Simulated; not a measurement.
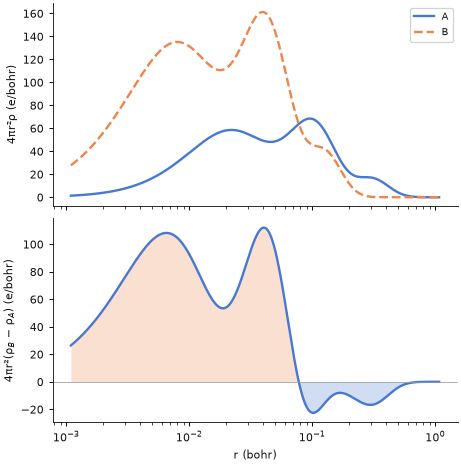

Two nuclei with the same 14 electrons, [Ne] 3s2 3p2 (high spin), were computed: Pd³²⁺; Pu⁸⁰⁺. Method: scalar-relativistic Kohn-Sham, PBE, spin-polarised, spherical densities, point nucleus; computed with the in-house radial solver.

The plot shows both radial densities and the radial density of run B less that of run A; on the logarithmic r axis, areas aren't charges.

### Assign A and B and describe the change of the density.

A is Pd³²⁺; B is Pu⁸⁰⁺. B holds 5.5 electrons more than A where the difference is positive (most at r = 0.040 bohr) and 5.5 electrons fewer where it is negative (most at r = 0.10 bohr), with no net change. The larger nuclear charge draws every shell in.

Timing: of two timed runs behind this, the shorter needed 0.09 s of wall time and the longer 0.1 s, on one thread (processor not recorded).
